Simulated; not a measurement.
## Geometry relaxation, with input and output: GeH₃ClO

GeH₃ClO, computed with RKS PBE0-D4/def2-SVP.

The input holds or restrains some coordinates. It belongs to a series of runs on one base structure; here: pulled along the bonds that form and break, towards end A. Figures and captions count atoms from 1; the log counts them from 0 in places.

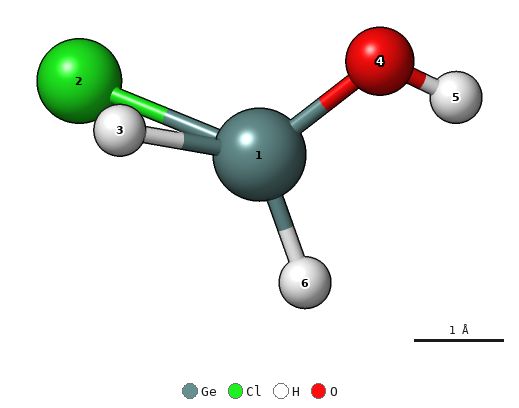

The starting structure (ball-and-stick view, seen on its broad side; atoms are numbered from 1 in the order of the input). Sticks mark near contacts. Bond lengths as drawn: Cl–Ge 2.42 Å, Ge–H 1.55 to 1.75 Å, Ge–O 1.77 Å and H–O 1.01 Å.

**Input**
```yaml
crystal:
  periodic: [false, false, false]
  atoms:
    - { symbol: Ge, position_ang: [0.0, 0.0, 0.0] }
    - { symbol: Cl, position_ang: [1.3501, 0.0, 2.0083] }
    - { symbol: H, position_ang: [1.741, 0.0, 0.178] }
    - { symbol: O, position_ang: [-0.8337, 1.4443, -0.5894] }
    - { symbol: H, position_ang: [-1.7915, 1.2136, -0.8118] }
    - { symbol: H, position_ang: [-0.73, -1.2648, -0.5162] }
basis:
  gaussian: { orbitals: def2-SVP }
hamiltonian:
  xc: pbe0
  dispersion: d4
relax:
  f_tol: 0.15
  max_steps: 25
  restrain:
    - { distance: [1, 2], at: 2.57, k: 30.0 }
    - { distance: [0, 1], at: 2.22, k: 30.0 }
    - { distance: [0, 2], at: 1.55, k: 30.0 }
output:
  orbitals: {}
```

Run as:
```bash
dft run input.yaml --threads 1 --pin off --max-ram 2048MiB --backend cpu --events-out ev --progress --plain --runs-dir out
```

**What the program printed**
```
The last accepted step is kept in [file] (removed where the run ends without a failure and the disk answers)
Engine: dft, x86_64-unknown-linux-gnu
Functional definition: PBE0
  parameter a = 0.25
  parameter kappa = 0.804
  parameter beta = 0.06672455060314922
  exchange = (1 - a)*pbe_x(kappa = kappa, mu = beta*pi^2/3) + a*exact_x
  correlation = pbe_c(beta = beta)
813 factors; integrals over basis functions are off by at most 3.1e-4 eV
mean field evaluation 1: about -71105.0893 eV, gradient 4.8e1 eV
mean field evaluation 2: about -71089.4488 eV, gradient 1.0e2 eV
mean field evaluation 4: about -71109.2171 eV, gradient 6.6e0 eV
mean field evaluation 8: about -71109.3510 eV, gradient 5.4e-2 eV
mean field evaluation 16: about -71109.3510 eV, gradient 3.4e-5 eV
mean field -71109.35096824 eV, -2613.2204484336 hartree, gradient 3.4e-5 eV, S^2 0.000000; 0 other end points of the search recorded, 0 dependent functions left out
the calculation of the forces begins
reference -71109.35098999 eV, -2613.2204492329 hartree; 30, 30 occupied and 49, 49 virtual orbitals, 813 factors
relax step   1: F+E_penalty+E_count = -71109.43853425 eV  Δ(F+E_penalty+E_count) = +0.000e0 eV  max|allowed force component| = 4.394e0 eV/Å  E_restraint = 8.51692467 eV  max|allowed force component, restraints' pulls added| = 2.358e1 eV/Å  Δτ_max = 0.0000 Å  (28 SCF iters, accepted)
  distance Cl 1 - H 2 = 1.8716 Å
  distance Ge 0 - Cl 1 = 2.4199 Å
  distance Ge 0 - H 2 = 1.7501 Å
these checks for a lower state are left out or cut short: starts, cluster_reference, orbital_swaps, neighbouring_geometries, increment
813 factors; integrals over basis functions are off by at most 5.1e-4 eV
mean field -71110.48034873 eV, -2613.2619524010 hartree, gradient 1.5e-5 eV, S^2 0.000000; 0 other end points of the search recorded, 0 dependent functions left out
the calculation of the forces begins
reference -71110.48037069 eV, -2613.2619532080 hartree; 30, 30 occupied and 49, 49 virtual orbitals, 813 factors
relax step   2: F+E_penalty+E_count = -71110.56587559 eV  Δ(F+E_penalty+E_count) = -1.127e0 eV  max|allowed force component| = 2.164e0 eV/Å  E_restraint = 2.62238927 eV  max|allowed force component, restraints' pulls added| = 1.270e1 eV/Å  Δτ_max = 0.1950 Å  (31 SCF iters, accepted)
  distance Cl 1 - H 2 = 2.1974 Å
  distance Ge 0 - Cl 1 = 2.3930 Å
  distance Ge 0 - H 2 = 1.6279 Å
these checks for a lower state are left out or cut short: starts, cluster_reference, orbital_swaps, neighbouring_geometries, increment
813 factors; integrals over basis functions are off by at most 6.4e-4 eV
mean field -71111.22804215 eV, -2613.2894296274 hartree, gradient 7.1e-6 eV, S^2 0.000000; 0 other end points of the search recorded, 0 dependent functions left out
the calculation of the forces begins
reference -71111.22806408 eV, -2613.2894304334 hartree; 30, 30 occupied and 49, 49 virtual orbitals, 813 factors
relax step   3: F+E_penalty+E_count = -71111.31397726 eV  Δ(F+E_penalty+E_count) = -7.481e-1 eV  max|allowed force component| = 1.538e0 eV/Å  E_restraint = 0.25857708 eV  max|allowed force component, restraints' pulls added| = 3.875e0 eV/Å  Δτ_max = 0.1949 Å  (31 SCF iters, accepted)
  distance Cl 1 - H 2 = 2.4685 Å
  distance Ge 0 - Cl 1 = 2.2972 Å
  distance Ge 0 - H 2 = 1.5811 Å
these checks for a lower state are left out or cut short: starts, cluster_reference, orbital_swaps, neighbouring_geometries, increment
813 factors; integrals over basis functions are off by at most 6.9e-4 eV
mean field evaluation 32: about -71111.6779 eV, gradient 7.7e0 eV
mean field -71111.82057895 eV, -2613.3112049532 hartree, gradient 1.3e-5 eV, S^2 0.000000; 0 other end points of the search recorded, 0 dependent functions left out
the calculation of the forces begins
reference -71111.82060073 eV, -2613.3112057535 hartree; 30, 30 occupied and 49, 49 virtual orbitals, 813 factors
relax step   4: F+E_penalty+E_count = -71111.90860994 eV  Δ(F+E_penalty+E_count) = -5.946e-1 eV  max|allowed force component| = 9.583e-1 eV/Å  E_restraint = 0.00635429 eV  max|allowed force component, restraints' pulls added| = 7.495e-1 eV/Å  Δτ_max = 0.1947 Å  (29 SCF iters, accepted)
  distance Cl 1 - H 2 = 2.5903 Å
  distance Ge 0 - Cl 1 = 2.2173 Å
  distance Ge 0 - H 2 = 1.5484 Å
these checks for a lower state are left out or cut short: starts, cluster_reference, orbital_swaps, neighbouring_geometries, increment
813 factors; integrals over basis functions are off by at most 7.0e-4 eV
mean field -71111.95494145 eV, -2613.3161426839 hartree, gradient 6.1e-5 eV, S^2 0.000000; 0 other end points of the search recorded, 0 dependent functions left out
the calculation of the forces begins
reference -71111.95496311 eV, -2613.3161434799 hartree; 30, 30 occupied and 49, 49 virtual orbitals, 813 factors
relax step   5: F+E_penalty+E_count = -71112.04390477 eV  Δ(F+E_penalty+E_count) = -1.353e-1 eV  max|allowed force component| = 9.317e-1 eV/Å  E_restraint = 0.04017781 eV  max|allowed force component, restraints' pulls added| = 1.578e-1 eV/Å  Δτ_max = 0.0823 Å  (26 SCF iters, accepted)
  distance Cl 1 - H 2 = 2.6083 Å
  distance Ge 0 - Cl 1 = 2.1917 Å
  distance Ge 0 - H 2 = 1.5298 Å
these checks for a lower state are left out or cut short: starts, cluster_reference, orbital_swaps, neighbouring_geometries, increment
813 factors; integrals over basis functions are off by at most 7.1e-4 eV
mean field -71111.97374566 eV, -2613.3168337259 hartree, gradient 1.3e-5 eV, S^2 0.000000; 0 other end points of the search recorded, 0 dependent functions left out
the calculation of the forces begins
reference -71111.97376722 eV, -2613.3168345183 hartree; 30, 30 occupied and 49, 49 virtual orbitals, 813 factors
relax step   6: F+E_penalty+E_count = -71112.06327639 eV  Δ(F+E_penalty+E_count) = -1.937e-2 eV  max|allowed force component| = 9.960e-1 eV/Å  E_restraint = 0.04308965 eV  max|allowed force component, restraints' pulls added| = 1.256e-1 eV/Å  Δτ_max = 0.0969 Å  (27 SCF iters, accepted)
  distance Cl 1 - H 2 = 2.6097 Å
  distance Ge 0 - Cl 1 = 2.1909 Å
  distance Ge 0 - H 2 = 1.5288 Å
813 factors; integrals over basis functions are off by at most 7.1e-4 eV
mean field evaluation 64: about -71111.9737 eV, gradient 1.4e-3 eV
```

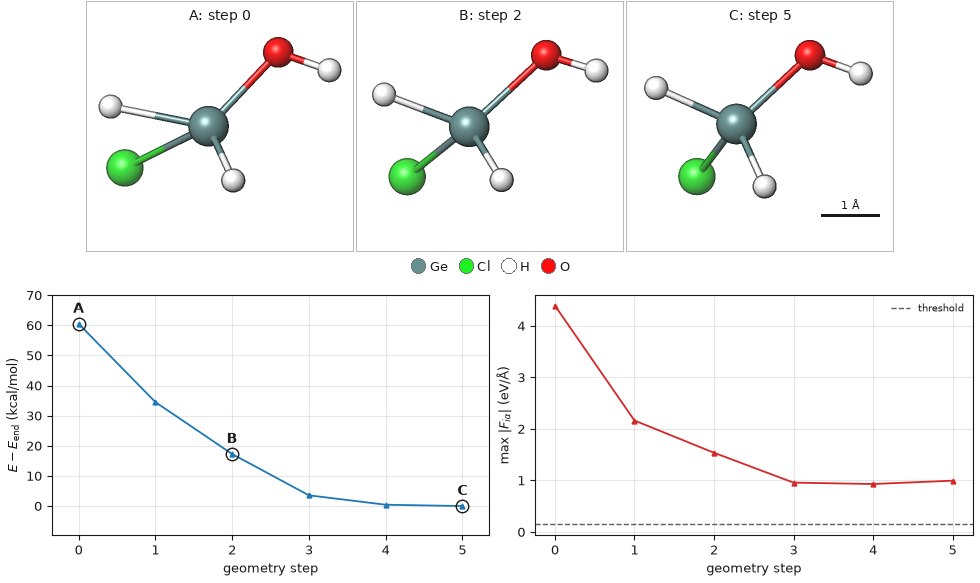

Frames of the restrained relaxation (ball-and-stick view, seen at a tilt) above the curves, on which the letters mark them (the first geometry is step 0 here and step 1 in the log).

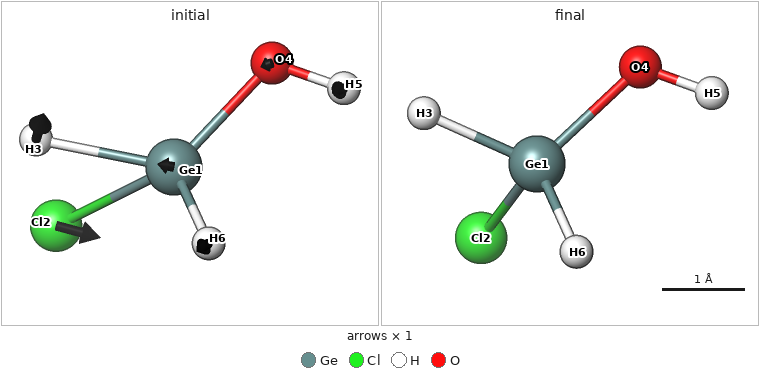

Before (left) and after (right) the restrained relaxation, at one scale (ball-and-stick view, seen at a tilt). The black arrows give the displacements, at true length. Over 5 geometry steps the energy falls by 60.5 kcal/mol. The largest force component goes from 4.4 to 1 eV/Å. Cl2 moves most after the best rigid fit: 0.58 Å. Largest moves by element: Cl 0.58 Å, H 0.54 Å, Ge 0.21 Å, O 0.16 Å. Distances before and after: Ge1–Cl2 2.420 → 2.191 Å, Ge1–H3 1.750 → 1.529 Å, O4–H5 1.010 → 0.964 Å, Ge1–H6 1.549 → 1.535 Å. Among the angles that change: Cl2–Ge1–H3 50.3° → 87.2°, Cl2–Ge1–H6 122.7° → 110.5°, Cl2–Ge1–O4 122.7° → 111.7°. (Atoms are counted from 1 in the order of the input.)

```
mean field -71111.97374566 eV, -2613.3168337259 hartree, gradient 1.3e-5 eV, S^2 0.000000; 1 other end points of the search recorded, 0 dependent functions left out
the calculation of the forces begins
reference -71111.97376722 eV, -2613.3168345183 hartree; 30, 30 occupied and 49, 49 virtual orbitals, 813 factors
Total energy: -71112.06329795 eV, -2613.3201247121 hartree
Atom 0 at     0.207712    -0.034337    -0.028229 Å, force     0.788062     0.052652     0.825815 eV/Å
Atom 1 at     0.793072     0.044608     2.081534 Å, force    -0.660199    -0.047301     0.223464 eV/Å
Atom 2 at     1.695313     0.062934    -0.367179 Å, force    -0.253097     0.011536    -0.996036 eV/Å
Atom 3 at    -0.706127     1.396104    -0.506263 Å, force     0.041132    -0.046022    -0.089026 eV/Å
Atom 4 at    -1.651636     1.229748    -0.596900 Å, force     0.044528     0.018933     0.061800 eV/Å
Atom 5 at    -0.602434    -1.305956    -0.314064 Å, force     0.039575     0.010202    -0.026018 eV/Å
Dipole moment:    -0.360141    -0.262780    -0.467586 e Å
```

**Trajectory as extended XYZ (Å, eV, eV/Å), 6 frames, from step=1 to step=6**
```
6
Properties=species:S:1:pos:R:3:forces:R:3 step=1 energy=-71109.43853
Ge    0.0000    0.0000    0.0000    4.3944  -0.1065  -0.6526
Cl    1.3501    0.0000    2.0083   -1.4695  -0.0399   1.8345
H     1.7410    0.0000    0.1780   -2.1840   0.1498  -2.4810
O    -0.8337    1.4443   -0.5894   -2.1268  -0.6150   0.0775
H    -1.7915    1.2136   -0.8118    1.7891   0.6255   0.5010
H    -0.7300   -1.2648   -0.5162   -0.4031  -0.0138   0.7206
6
Properties=species:S:1:pos:R:3:forces:R:3 step=2 energy=-71110.56588
Ge    0.0973    0.0068    0.0356    2.1640  -0.1210  -0.0384
Cl    1.2543   -0.0006    2.1303   -1.7901   0.0070   0.2146
H     1.7244    0.0024   -0.0162   -1.5808   0.2302  -1.8527
O    -0.8356    1.4264   -0.5763   -0.4643  -0.7941   0.3983
H    -1.7773    1.2132   -0.8054    1.2788   0.1483   0.4546
H    -0.7271   -1.2551   -0.4990    0.3923   0.5296   0.8237
6
Properties=species:S:1:pos:R:3:forces:R:3 step=3 energy=-71111.31398
Ge    0.1600    0.0027    0.0978    0.8420   0.0225  -0.4824
Cl    1.1176    0.0013    2.1859   -1.5381   0.0336  -0.3416
H     1.7108    0.0147   -0.2102   -1.0781   0.2189  -1.1010
O    -0.8123    1.4003   -0.5540    0.4751  -0.6170   0.6578
H    -1.7421    1.2065   -0.7858    0.7282  -0.1406   0.3757
H    -0.6981   -1.2325   -0.4647    0.5708   0.4827   0.8915
6
Properties=species:S:1:pos:R:3:forces:R:3 step=4 energy=-71111.90861
Ge    0.2029   -0.0140    0.0426    0.3847   0.1595   0.1461
Cl    0.9293    0.0117    2.1374   -0.9583   0.0006  -0.0955
H     1.7033    0.0508   -0.3343   -0.5823   0.0816  -0.9131
O    -0.7635    1.4083   -0.4824    0.4520  -0.4578   0.2934
H    -1.6753    1.1966   -0.7333    0.3070  -0.0778   0.2061
H    -0.6609   -1.2603   -0.3610    0.3969   0.2938   0.3630
6
Properties=species:S:1:pos:R:3:forces:R:3 step=5 energy=-71112.04390
Ge    0.1906   -0.0214    0.0154    0.8674   0.0188   0.4977
Cl    0.8547    0.0025    2.1039   -0.7503   0.0070   0.2050
H     1.6663    0.0849   -0.3736   -0.2574  -0.0052  -0.9317
O    -0.7196    1.4120   -0.4833    0.1457  -0.1553   0.0857
H    -1.6376    1.2092   -0.6906   -0.0695   0.0321   0.0769
H    -0.6185   -1.2940   -0.3029    0.0640   0.1026   0.0664
6
Properties=species:S:1:pos:R:3:forces:R:3 step=6 energy=-71112.06328
Ge    0.2077   -0.0343   -0.0282    0.7881   0.0527   0.8258
Cl    0.7931    0.0446    2.0815   -0.6602  -0.0473   0.2235
H     1.6953    0.0629   -0.3672   -0.2531   0.0115  -0.9960
O    -0.7061    1.3961   -0.5063    0.0411  -0.0460  -0.0890
H    -1.6516    1.2297   -0.5969    0.0445   0.0189   0.0618
H    -0.6024   -1.3060   -0.3141    0.0396   0.0102  -0.0260
```

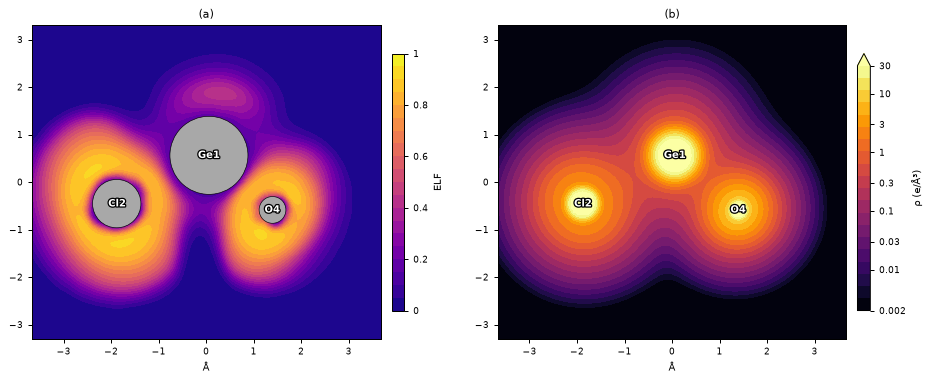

(a) electron localisation function; (b) electron density on the plane of atoms Cl2, Ge1 and O4. Grey discs, where drawn, cover atomic cores. The section cuts through Ge, Cl and O sites.

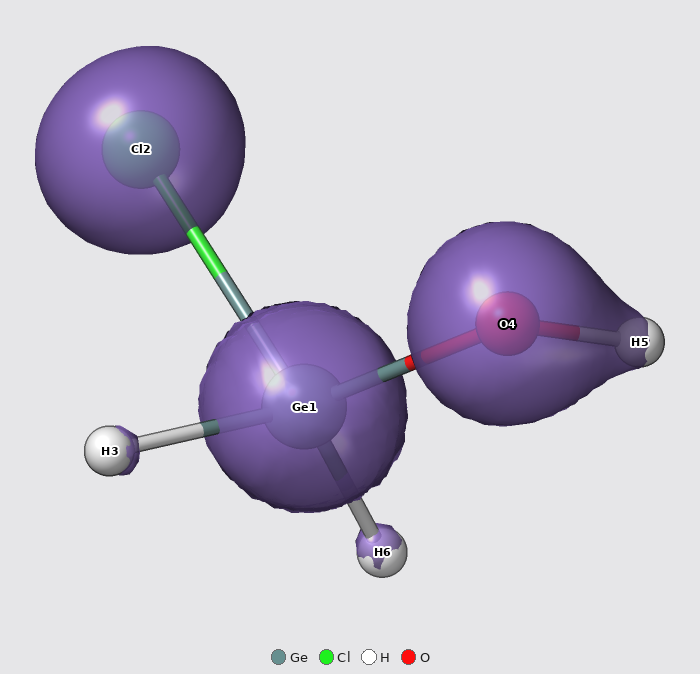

Isosurface of the total electron density at 1.5 e/Å³ (purple), seen at a tilt. At this value the surface falls into five separate pieces. It is pinched off along the Ge–O (1.76 Å), Ge–Cl (2.19 Å) and Ge–H (1.53 Å) contacts. On the grid the lowest density along these lines, outside the cores, is 0.96 e/Å³ (Ge–O, 1.76 Å), 0.62 e/Å³ (Ge–Cl, 2.19 Å), 2.3 e/Å³ (O–H, 0.96 Å) and 0.93 e/Å³ (Ge–H, 1.53 Å).

**Key numbers**

- outcome: converged under the restraints of the input
- total energy: −71112.0633 eV
- mean-field energy: −71111.9738 eV
- largest force (length of the vector) at the end, held atoms and coordinates included: 1.143 eV/Å
- hardware: 1 thread of Intel Xeon (Granite Rapids), 32 GiB of memory available, shared host
- wall time: 11 s
- peak memory: 0.18 GiB
